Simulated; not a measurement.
**Simulated STM of W(321)**

Aim: Tersoff-Hamann images and vacuum spectra of W(321).

Main program and level: unnamed code; plane-wave DFT, PBE-D3(BJ), built-in PAW, in the first sound run; inputs show where later runs differ.

## 1. Set-up

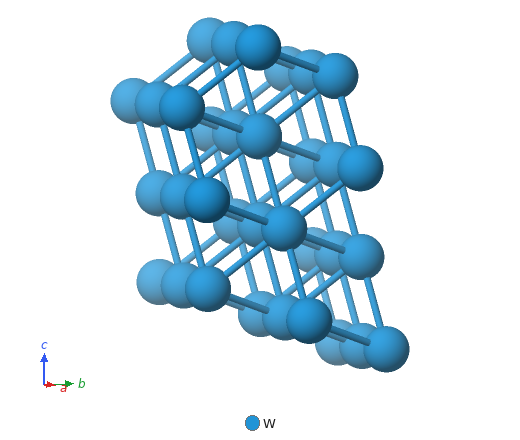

Start, viewed from the side, with the c axis up; tungsten blue. 3×1×1 cells are drawn.

The cell holds 11 atoms: 11 W. Cell: a = 2.737 Å, b = 6.887 Å, c = 25.445 Å, α = 90.0°, β = 90.0°, γ = 97.6°. Vacuum lies along c.

Structure file:

```cif
data_structure
_symmetry_space_group_name_H-M 'P 1'
_symmetry_Int_Tables_number 1
_cell_length_a 2.7366
_cell_length_b 6.8871
_cell_length_c 25.4455
_cell_angle_alpha 90.000
_cell_angle_beta 90.000
_cell_angle_gamma 97.611
_cell_volume 475.36
loop_
_atom_site_label
_atom_site_type_symbol
_atom_site_fract_x
_atom_site_fract_y
_atom_site_fract_z
_atom_site_occupancy
W1 W 0.64286 0.92857 0.33405 1
W2 W 0.85714 0.57143 0.36724 1
W3 W 0.07143 0.21429 0.40043 1
W4 W 0.28571 0.85714 0.43362 1
W5 W 0.50000 0.50000 0.46681 1
W6 W 0.71429 0.14286 0.50000 1
W7 W 0.92857 0.78571 0.53319 1
W8 W 0.14286 0.42857 0.56638 1
W9 W 0.35714 0.07143 0.59957 1
W10 W 0.57143 0.71429 0.63276 1
W11 W 0.78571 0.35714 0.66595 1
```

## 2. Relaxing the slab

The structure is relaxed first, because levels and dipoles at a surface follow the positions of the outer atoms.

input.yaml

```yaml
crystal:
  lattice:
    - [2.73664028, 0.0, 0.0]
    - [-0.91221343, 6.8263802, 0.0]
    - [0.0, 0.0, 25.4454552444]
  atoms:
    - { symbol: W, position: [0.64285714, 0.92857143, 0.3340478651] }
    - { symbol: W, position: [0.85714286, 0.57142857, 0.3672382921] }
    - { symbol: W, position: [0.07142857, 0.21428571, 0.400428719] }
    - { symbol: W, position: [0.28571429, 0.85714286, 0.433619146] }
    - { symbol: W, position: [0.5, 0.5, 0.466809573] }
    - { symbol: W, position: [0.71428571, 0.14285714, 0.5] }
    - { symbol: W, position: [0.92857143, 0.78571429, 0.533190427] }
    - { symbol: W, position: [0.14285714, 0.42857143, 0.566380854] }
    - { symbol: W, position: [0.35714286, 0.07142857, 0.599571281] }
    - { symbol: W, position: [0.57142857, 0.71428571, 0.6327617079] }
    - { symbol: W, position: [0.78571429, 0.35714286, 0.6659521349] }
kpoints:
  mp_grid: { grid: [10, 4, 1] }
hamiltonian:
  xc: pbe
  dispersion: d3bj
scf:
  occupations: { method: fermi_dirac, width: 0.1 }
  convergence: { dr2_threshold: 1.0e-08 }
efield:
  axis: 3
  dipole_correction: true
  ramp_position: 0.97
  ramp_width: 0.06
relax:
  f_tol: 0.015
  max_steps: 90
  constraints: [{ sites: [0, 1, 2] }]
output:
  write_potential: true
  write_density: true
  volumetric_format: npy
```

Command:

```console
> dft run input.yaml --threads 4 --pin off --max-ram 6144MiB --backend cpu --events-out ev --progress --plain --runs-dir out
```

Numbers of over 12 decimals in the logs are rounded to 6 here.

What it wrote:

```text
Engine: dft, x86_64-unknown-linux-gnu
Pseudopotentials: kind: paw
Pseudopotential: W, paw, valence charge 14, recommended cutoff 420 eV (normal), W.paw
Functional definition: PBE
  parameter kappa = 0.804
  parameter beta = 0.066725
  exchange = pbe_x(kappa = kappa, mu = beta*pi^2/3)
  correlation = pbe_c(beta = beta)
Crystal: 11 atoms, lattice volume = 475.355 Å³
Basis set: ecut = 420 eV, 9363 PW (Γ), exchange–correlation on 40×96×360 points (8 copies of the dense FFT grid, shifted against one another)
Bands: 93, of which v1, the nominal top of the filled ones, is band 77 counted from 1 (76 counted from 0)
Symmetry: 1 space group operations
k-points: 22 of 40 (time reversal used)
Non-local potential: W, projectors of the file, l = 0: 3, l = 1: 2, l = 2: 2, l = 3: 1
PAW form: soft (Blöchl's): semilocal exchange-correlation on the pseudo side does not see the compensation charge
PAW one-centre angular grid: W, 590 points (default); XC on 64 Gauss nodes
Initial density: superposition of atomic densities (neutral atoms: chi_scale 0, normalization atom), corrected by the library's trained network
Initial wavefunctions: pseudopotential atomic-orbital guess
Functional: x = pbe(κ = 0.804, μ = 0.219515), c = pbe(β = 0.066725)
SCF iter   1: F=—  HF=-114230.063564 eV  |F-HF|=—  |Δ(HF+E_count)|=         —  Δρ=6.48e-3  dr2=2.32e0  ethr=1.77e-3  p=-0.000 e·Å  D=-1.86e-10 V/Å  ΔV_dip=0.00 eV  dr2_dipole=3.34e-7  V_vac-E_F(+/−)=4.60/4.60 eV  ⟨swp⟩=9.9  Hψ=10237  notcnv=0
efield: sawtooth ramp at fractional position 0.9700 (set: `efield.ramp_position`, or a place that a band, a saddle search or an elastic batch's reference lends), width 0.0600; the density the first Hamiltonian is built on has a dipole p = -0.000 e·Å; the dipole correction subtracts the counter field D = -1.86e-10 V/Å, which shifts the + side's vacuum level by +0.00 eV against the − side's; the planar-averaged density in the ramp window peaks in size at 1.1e-5 e/Å³
preconditioner: auto → LDOS  [metal: Δε(μ)=0.032 eV  Ē_g=4.550 eV  σ=0.100 eV  W_gap=0.08  n_scr=74 (ndim 8)  ℏωp=13.8 eV  f_vac=0.551  D(μ)=8.80/eV (n_scr^D=40)  β→1.0]
SCF iter   2: F=—  HF=-114229.988216 eV  |F-HF|=—  |Δ(HF+E_count)|=   7.53e-2  Δρ=2.24e-3  dr2=1.38e-1  ethr=1.50e-3  p=-0.000 e·Å  D=-7.90e-7 V/Å  ΔV_dip=0.00 eV  dr2_dipole=3.35e-7  V_vac-E_F(+/−)=4.44/4.44 eV  ⟨swp⟩=2.5  Hψ=2570  notcnv=0
SCF iter   3: F=—  HF=-114229.982769 eV  |F-HF|=—  |Δ(HF+E_count)|=   5.45e-3  Δρ=3.35e-4  dr2=1.41e-3  ethr=8.94e-5  p=-0.000 e·Å  D=-2.64e-6 V/Å  ΔV_dip=0.00 eV  dr2_dipole=1.16e-8  V_vac-E_F(+/−)=4.44/4.44 eV  ⟨swp⟩=2.0  Hψ=2360  notcnv=0
SCF iter   4: F=—  HF=-114229.982955 eV  |F-HF|=—  |Δ(HF+E_count)|=   1.86e-4  Δρ=1.17e-4  dr2=1.09e-4  ethr=9.17e-7  p=-0.000 e·Å  D=-4.52e-7 V/Å  ΔV_dip=0.00 eV  dr2_dipole=2.80e-9  V_vac-E_F(+/−)=4.44/4.44 eV  ⟨swp⟩=3.2  Hψ=3679  notcnv=0
SCF iter   5: F=—  HF=-114229.982973 eV  |F-HF|=—  |Δ(HF+E_count)|=   1.84e-5  Δρ=4.36e-5  dr2=1.73e-5  ethr=7.06e-8  p=0.000 e·Å  D=1.45e-7 V/Å  ΔV_dip=-0.00 eV  dr2_dipole=1.88e-11  V_vac-E_F(+/−)=4.44/4.44 eV  ⟨swp⟩=3.5  Hψ=4387  notcnv=0
SCF iter   6: F=—  HF=-114229.982934 eV  |F-HF|=—  |Δ(HF+E_count)|=   3.89e-5  Δρ=1.48e-5  dr2=2.52e-6  ethr=1.12e-8  p=-0.000 e·Å  D=-2.84e-7 V/Å  ΔV_dip=0.00 eV  dr2_dipole=5.35e-11  V_vac-E_F(+/−)=4.43/4.43 eV  ⟨swp⟩=2.6  Hψ=3980  notcnv=0
SCF iter   7: F=—  HF=-114229.982929 eV  |F-HF|=—  |Δ(HF+E_count)|=   5.19e-6  Δρ=4.80e-6  dr2=1.36e-7  ethr=1.64e-9  p=0.000 e·Å  D=1.04e-7 V/Å  ΔV_dip=-0.00 eV  dr2_dipole=7.14e-12  V_vac-E_F(+/−)=4.43/4.43 eV  ⟨swp⟩=2.6  Hψ=3017  notcnv=0
SCF iter   8: F=—  HF=-114229.982929 eV  |F-HF|=—  |Δ(HF+E_count)|=   2.19e-7  Δρ=1.67e-6  dr2=2.55e-8  ethr=6.49e-12  p=-0.000 e·Å  D=-4.54e-8 V/Å  ΔV_dip=0.00 eV  dr2_dipole=2.45e-12  V_vac-E_F(+/−)=4.43/4.43 eV  ⟨swp⟩=13.1  Hψ=17184  notcnv=0
SCF iter   9: F=-114229.982929 eV  HF=-114229.982929 eV  |F-HF|=4.09e-9  |Δ(HF+E_count)|=   1.54e-8  Δρ=5.72e-7  dr2=3.31e-9  ethr=6.49e-12  p=0.000 e·Å  D=4.32e-8 V/Å  ΔV_dip=-0.00 eV  dr2_dipole=1.31e-12  V_vac-E_F(+/−)=4.43/4.43 eV  ⟨swp⟩=11.8  Hψ=15159  notcnv=0
SCF 1 converged in 9 iterations: F = -114229.982929 eV  dr2 = 3.31e-9
  greatest PAW one-centre occupation: 1.000 electrons in one spin orbital (limit 2), on the W atom at site 10 (counted from 0), in its partial waves of l = 0
relax step   1: F+E_penalty+E_count = -114229.98292937 eV  Δ(F+E_penalty+E_count) = +0.000e0 eV  max|allowed force component| = 1.640e0 eV/Å  Δτ_max = 0.0000 Å  (9 SCF iters, accepted)
Initial density: handed on by an earlier stage of this run
Initial wavefunctions: those handed on with the density
iter 1 solved again at ethr=7.44e-4 eV; its pass at ethr=3.10e-3 eV (dr2=1.15e0 eV) is discarded
SCF iter   1: F=—  HF=-114230.315242 eV  |F-HF|=—  |Δ(HF+E_count)|=         —  Δρ=1.02e-2  dr2=1.18e0  ethr=7.44e-4  p=-0.000 e·Å  D=-1.84e-7 V/Å  ΔV_dip=0.00 eV  dr2_dipole=1.41e-2  V_vac-E_F(+/−)=4.48/4.48 eV  ⟨swp⟩=1.9  Hψ=7984  notcnv=0
efield: sawtooth ramp at fractional position 0.9700 (set: `efield.ramp_position`, or a place that a band, a saddle search or an elastic batch's reference lends), width 0.0600; the density the first Hamiltonian is built on has a dipole p = -0.000 e·Å; the dipole correction subtracts the counter field D = -1.84e-7 V/Å, which shifts the + side's vacuum level by +0.00 eV against the − side's; the planar-averaged density in the ramp window peaks in size at 3.2e-6 e/Å³
preconditioner: auto → LDOS  [metal: Δε(μ)=0.013 eV  Ē_g=4.625 eV  σ=0.100 eV  W_gap=0.03  n_scr=74 (ndim 8)  ℏωp=13.8 eV  f_vac=0.556  D(μ)=7.78/eV (n_scr^D=34)  β→1.0]
SCF iter   2: F=—  HF=-114230.311963 eV  |F-HF|=—  |Δ(HF+E_count)|=   3.28e-3  Δρ=6.33e-3  dr2=8.14e-1  ethr=7.44e-4  p=0.014 e·Å  D=5.26e-3 V/Å  ΔV_dip=-0.13 eV  dr2_dipole=3.64e-4  V_vac-E_F(+/−)=4.26/4.39 eV  ⟨swp⟩=3.7  Hψ=4088  notcnv=0
SCF iter   3: F=—  HF=-114230.173629 eV  |F-HF|=—  |Δ(HF+E_count)|=   1.38e-1  Δρ=1.32e-3  dr2=1.89e-2  ethr=5.29e-4  p=0.002 e·Å  D=5.83e-4 V/Å  ΔV_dip=-0.01 eV  dr2_dipole=2.32e-5  V_vac-E_F(+/−)=4.41/4.42 eV  ⟨swp⟩=2.2  Hψ=3390  notcnv=0
SCF iter   4: F=—  HF=-114230.170425 eV  |F-HF|=—  |Δ(HF+E_count)|=   3.20e-3  Δρ=3.39e-4  dr2=9.90e-4  ethr=1.23e-5  p=0.001 e·Å  D=2.24e-4 V/Å  ΔV_dip=-0.01 eV  dr2_dipole=1.30e-4  V_vac-E_F(+/−)=4.40/4.40 eV  ⟨swp⟩=3.0  Hψ=4003  notcnv=0
[...]
SCF iter   8: F=—  HF=-114230.276012 eV  |F-HF|=—  |Δ(HF+E_count)|=   1.39e-5  Δρ=4.60e-6  dr2=2.11e-7  ethr=1.16e-9  p=-0.004 e·Å  D=-1.61e-3 V/Å  ΔV_dip=0.04 eV  dr2_dipole=1.69e-9  V_vac-E_F(+/−)=4.42/4.38 eV  ⟨swp⟩=3.1  Hψ=3844  notcnv=0
SCF iter   9: F=—  HF=-114230.276012 eV  |F-HF|=—  |Δ(HF+E_count)|=   1.92e-7  Δρ=1.70e-6  dr2=3.65e-8  ethr=1.37e-10  p=-0.004 e·Å  D=-1.64e-3 V/Å  ΔV_dip=0.04 eV  dr2_dipole=1.20e-9  V_vac-E_F(+/−)=4.43/4.38 eV  ⟨swp⟩=3.0  Hψ=3944  notcnv=0
SCF iter  10: F=-114230.276012 eV  HF=-114230.276012 eV  |F-HF|=7.16e-9  |Δ(HF+E_count)|=   1.53e-8  Δρ=5.54e-7  dr2=3.74e-9  ethr=6.49e-12  p=-0.004 e·Å  D=-1.65e-3 V/Å  ΔV_dip=0.04 eV  dr2_dipole=2.59e-10  V_vac-E_F(+/−)=4.43/4.38 eV  ⟨swp⟩=11.8  Hψ=15344  notcnv=0
SCF 3 converged in 10 iterations: F = -114230.276012 eV  dr2 = 3.74e-9
relax step   3: F+E_penalty+E_count = -114230.27601232 eV  Δ(F+E_penalty+E_count) = -1.053e-1 eV  max|allowed force component| = 3.145e-1 eV/Å  Δτ_max = 0.1440 Å  (10 SCF iters, accepted)
[...]
relax step   4: F+E_penalty+E_count = -114230.27949692 eV  Δ(F+E_penalty+E_count) = -3.485e-3 eV  max|allowed force component| = 3.194e-1 eV/Å  Δτ_max = 0.1327 Å  (10 SCF iters, accepted)
[...]
relax step   5: F+E_penalty+E_count = -114230.29869524 eV  Δ(F+E_penalty+E_count) = -1.920e-2 eV  max|allowed force component| = 3.682e-2 eV/Å  Δτ_max = 0.0566 Å  (9 SCF iters, accepted)
SCF iter   1: F=—  HF=-114230.299258 eV  |F-HF|=—  |Δ(HF+E_count)|=         —  Δρ=5.71e-4  dr2=1.01e-3  ethr=1.83e-5  p=-0.005 e·Å  D=-2.05e-3 V/Å  ΔV_dip=0.05 eV  dr2_dipole=5.09e-5  V_vac-E_F(+/−)=4.43/4.38 eV  ⟨swp⟩=3.0  Hψ=3668  notcnv=0
efield: sawtooth ramp at fractional position 0.9700 (set: `efield.ramp_position`, or a place that a band, a saddle search or an elastic batch's reference lends), width 0.0600; the density the first Hamiltonian is built on has a dipole p = -0.005 e·Å; the dipole correction subtracts the counter field D = -2.05e-3 V/Å, which shifts the + side's vacuum level by +0.05 eV against the − side's; the planar-averaged density in the ramp window peaks in size at 3.0e-6 e/Å³
preconditioner: auto → LDOS  [metal: Δε(μ)=0.022 eV  Ē_g=4.623 eV  σ=0.100 eV  W_gap=0.05  n_scr=74 (ndim 8)  ℏωp=13.8 eV  f_vac=0.557  D(μ)=7.85/eV (n_scr^D=36)  β→1.0]
SCF iter   2: F=—  HF=-114230.299150 eV  |F-HF|=—  |Δ(HF+E_count)|=   1.08e-4  Δρ=1.54e-4  dr2=1.94e-4  ethr=6.59e-7  p=-0.005 e·Å  D=-1.98e-3 V/Å  ΔV_dip=0.05 eV  dr2_dipole=9.61e-6  V_vac-E_F(+/−)=4.43/4.38 eV  ⟨swp⟩=3.2  Hψ=4364  notcnv=0
SCF iter   3: F=—  HF=-114230.299125 eV  |F-HF|=—  |Δ(HF+E_count)|=   2.47e-5  Δρ=6.12e-5  dr2=5.25e-5  ethr=1.26e-7  p=-0.005 e·Å  D=-2.07e-3 V/Å  ΔV_dip=0.05 eV  dr2_dipole=2.22e-7  V_vac-E_F(+/−)=4.43/4.38 eV  ⟨swp⟩=2.2  Hψ=3596  notcnv=0
SCF iter   4: F=—  HF=-114230.299133 eV  |F-HF|=—  |Δ(HF+E_count)|=   7.56e-6  Δρ=1.59e-5  dr2=1.71e-6  ethr=3.41e-8  p=-0.005 e·Å  D=-2.06e-3 V/Å  ΔV_dip=0.05 eV  dr2_dipole=1.66e-7  V_vac-E_F(+/−)=4.43/4.38 eV  ⟨swp⟩=3.1  Hψ=3872  notcnv=0
SCF iter   5: F=—  HF=-114230.299123 eV  |F-HF|=—  |Δ(HF+E_count)|=   1.04e-5  Δρ=5.04e-6  dr2=1.78e-7  ethr=1.11e-9  p=-0.005 e·Å  D=-2.07e-3 V/Å  ΔV_dip=0.05 eV  dr2_dipole=1.52e-8  V_vac-E_F(+/−)=4.43/4.38 eV  ⟨swp⟩=2.4  Hψ=3827  notcnv=0
SCF iter   6: F=—  HF=-114230.299123 eV  |F-HF|=—  |Δ(HF+E_count)|=   2.40e-7  Δρ=2.39e-6  dr2=5.37e-8  ethr=1.16e-10  p=-0.005 e·Å  D=-2.07e-3 V/Å  ΔV_dip=0.05 eV  dr2_dipole=1.40e-9  V_vac-E_F(+/−)=4.43/4.38 eV  ⟨swp⟩=3.4  Hψ=4439  notcnv=0
SCF iter   7: F=-114230.299123 eV  HF=-114230.299123 eV  |F-HF|=8.51e-9  |Δ(HF+E_count)|=   4.92e-8  Δρ=6.90e-7  dr2=2.78e-9  ethr=6.49e-12  p=-0.005 e·Å  D=-2.07e-3 V/Å  ΔV_dip=0.05 eV  dr2_dipole=3.52e-12  V_vac-E_F(+/−)=4.43/4.38 eV  ⟨swp⟩=9.5  Hψ=16087  notcnv=0
SCF 6 converged in 7 iterations: F = -114230.299123 eV  dr2 = 2.78e-9
relax step   6: F+E_penalty+E_count = -114230.29912295 eV  Δ(F+E_penalty+E_count) = -4.277e-4 eV  max|allowed force component| = 9.159e-3 eV/Å  Δτ_max = 0.0127 Å  (7 SCF iters, accepted)
NSCF: frozen V_eff on 22 k-points
the band table was solved once a step of the walk had ended and its energy, with any forces and stress, was formed, with the checks that follow a solve (9692 applications of the Hamiltonian). They found nothing against the state; the energy, forces and stress were not computed again (output.eigenvalues in the input reference)
SCF converged after 7 iterations
Free energy (F): -114230.299123 eV
Harris-Foulkes:  -114230.299123 eV  (|F-HF|=8.51e-9)
Internal energy: -114230.038538 eV  (E = F + TS)
E sigma→0 (E₀):  -114230.168830 eV
Entropy (-TS):   -0.260585 eV (-23.690 meV/atom)
Fermi energy:    5.553230 eV
Dipole field:    D = -0.002076 V/Å  (p = -0.005454 e·Å, saw-weighted, corrected)
Work function:   Φ+ = 4.4327 eV   Φ− = 4.3799 eV
Levels:          The Fermi level and band energies are counted from a zero that moves with the ramp; work functions are not
--- Per-component energies (eV) ---
  E_band       = -3495.073844
  E_kinetic    = 4936.021597
  E_local      = -205304.539207  (includes V_loc(G=0)·N_el)
  E_nonlocal   = 14.385388
  E_hartree    = 100423.619350
  E_xc         = -2926.047400
  E_vxc        = -2613.099727  (∫ρ·V_xc dr)
  E_paw        = -94188.197613  (= ΣΔE_a)
  E_vpaw       = -1375.071479  (= ΣTr[D̂ρ^β])
  E_aug_tail   = -0.000653  (compensation charges beyond the density's cutoff)
  E_efield     = 0.000006  (sawtooth field / dipole correction)
  E_vefield    = -0.016763  (∫n·V_field dr)
  E_ewald      = 82820.236086
  E_disp       = -5.516091  (pairwise vdW)
  E_smearing   = -0.260585  (= −TS)
  E_closure    = -0.000000  (closes the sum)
  Σ components = -114230.299123   (vs F -114230.299123, Δ=0.00e0)
--- Forces (eV/Å), atoms counted from 1 ---
  atom   1  W     -0.28141114    -0.13620418     1.25170247
  atom   2  W     -0.17869381     0.07738915     0.09743248
  atom   3  W      0.46494259     0.05694021    -1.34780523
  atom   4  W      0.00272162     0.00301732    -0.00604914
  atom   5  W      0.00544729    -0.00093493    -0.00307844
  atom   6  W     -0.00418863     0.00383914    -0.00105501
  atom   7  W     -0.00509241     0.00532703     0.00254190
  atom   8  W     -0.00266129     0.00019490    -0.00055720
  atom   9  W     -0.00091701    -0.00915887     0.00189950
  atom  10  W      0.00258066     0.00351911    -0.00109283
  atom  11  W     -0.00271773    -0.00393288     0.00605473
  max |Σ_I F_I| component: 1.02e-5 eV/Å
--- Band table (eV; the first three rows and the last of 22) ---
  k-point 0: bands = [... 73 lower, 4.4209, 4.6902, 5.0440, 5.3108, 5.4383, 5.6883, 6.1240, 6.1692, ... 12 higher]
  k-point 1: bands = [... 73 lower, 4.6038, 4.6402, 5.0977, 5.2014, 5.7725, 5.9854, 6.3996, 6.5533, ... 12 higher]
  k-point 2: bands = [... 73 lower, 4.4001, 4.9946, 5.4499, 5.6318, 5.7352, 6.0477, 6.5081, 6.5785, ... 12 higher]
  k-point 21: bands = [... 73 lower, 5.1599, 5.8981, 5.9498, 6.1440, 6.3689, 6.5672, 6.6684, 6.8988, ... 12 higher]
--- Relaxed structure (6 steps of the walk, 6 accepted, 0 SCFs on fresh bases) ---
  F+E_penalty+E_count = -114230.29912295 eV   max|allowed force component| = 9.159e-3 eV/Å
  atoms:
    - { symbol: W, position: [0.64285714, 0.92857143, 0.334048] }
    - { symbol: W, position: [0.85714286, 0.57142857, 0.3672382921] }
    - { symbol: W, position: [0.071429, 0.21428571, 0.400428719] }
    - { symbol: W, position: [0.299248, 0.858416, 0.429905] }
    - { symbol: W, position: [0.520174, 0.503409, 0.464177] }
    - { symbol: W, position: [0.723403, 0.143486, 0.499068] }
    - { symbol: W, position: [0.935332, 0.787971, 0.531658] }
    - { symbol: W, position: [0.156274, 0.429688, 0.564651] }
    - { symbol: W, position: [0.359589, 0.071135, 0.600134] }
    - { symbol: W, position: [0.608016, 0.719033, 0.628173] }
    - { symbol: W, position: [0.839930, 0.367883, 0.657841] }
```

Wall time 2.5 min (4 threads of AMD EPYC 7B13 (Zen 3), shared host); peak memory 1.5 GiB; 9.7 min of CPU time.

Relaxation path:

```tsv
step	energy less that of the first step (eV)	largest force component (eV/Å)
1	0.0000	1.6398
2	-0.1878	1.5114
3	-0.2931	0.3145
4	-0.2966	0.3194
5	-0.3158	0.0368
6	-0.3162	0.0092
```

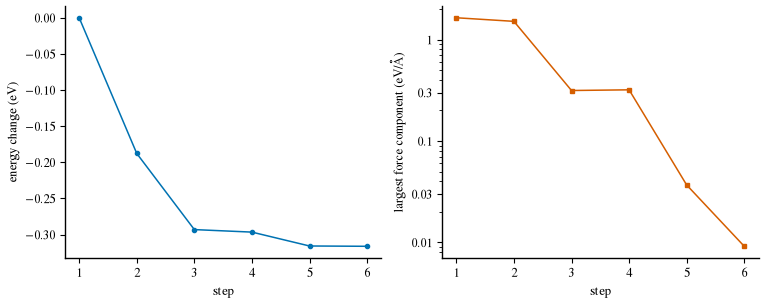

Energy and largest force along the relaxation.

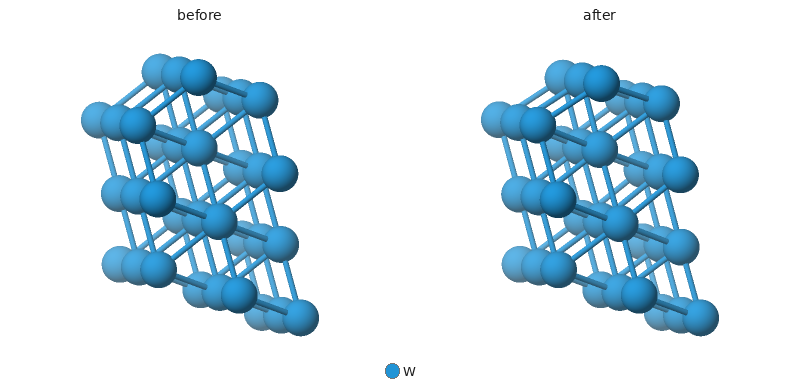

Before and after, at one scale.

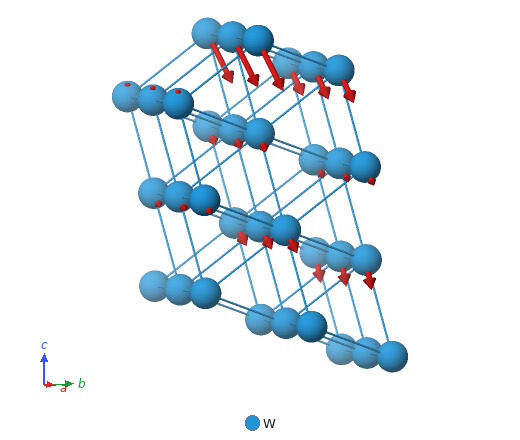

Displacements in the relaxation, exaggerated; the longest in the cell stands for 0.26 Å. 3×1×1 cells are drawn.

The atoms that moved most (Å):

```tsv
atom	dx	dy	dz	length
W11	0.139	0.073	-0.206	0.259
W10	0.096	0.032	-0.117	0.154
W4	0.036	0.009	-0.095	0.101
W5	0.052	0.023	-0.067	0.088
W8	0.036	0.008	-0.044	0.057
W7	0.016	0.015	-0.039	0.045
W6	0.024	0.004	-0.024	0.034
W9	0.007	-0.002	0.014	0.016
```

This step gave:

| Item | Value |
| --- | --- |
| energy at zero smearing | -114230.1688 eV |
| work function, upper face | 4.433 eV |
| work function, lower face | 4.380 eV |
| dipole along the normal | -0.005454 e·Å |
| step between the vacuum levels | 0.05283 eV |

The relaxation took 6 steps and lowered the energy by 0.32 eV; the largest force on the free atoms ends at 0.0092 eV/Å.

The work function of the upper face is 4.43 eV.

[end of part 1 of 3]

[Logs are printed without paths, hosts, clocks, repeated set-up lines and the standing remarks that a program may print on its own settings, such as how far it seeks lower states.]

[Hosts, paths, dates, database ids (printed as entryN), source tags and the programs' standing remarks are cut or masked in the printed files.]
